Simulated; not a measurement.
# Layer-resolved density of states of three layers of arsenene

The density of states of three layers of arsenene, projected onto the atoms of each layer (PBE-D3(BJ), 18 × 18 k-points in the plane). Symbols along the top name the layers, the dashed line is the Fermi level. The brightest or darkest 1 % of values share one colour.

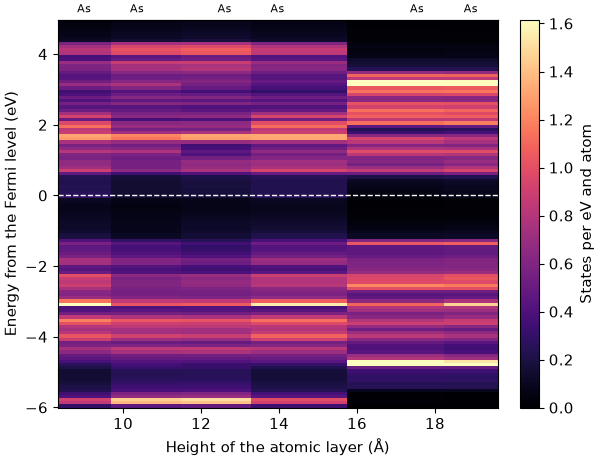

Within 1 eV of the Fermi level the lowest layer holds 0.28 states per eV and atom, the topmost 0.21 and the middle one 0.29. The sheet is a model: the run doesn't tell whether it can be made.

Values given without a source come from calculations.

The run (SCF, bands and DOS, PBE-D3(BJ), As, 6 atoms, k-mesh 18×18×1, cutoff 420 eV) took 47 s on 4 threads of Intel Xeon at 2.50GHz (Skylake/Cascade Lake), shared host.
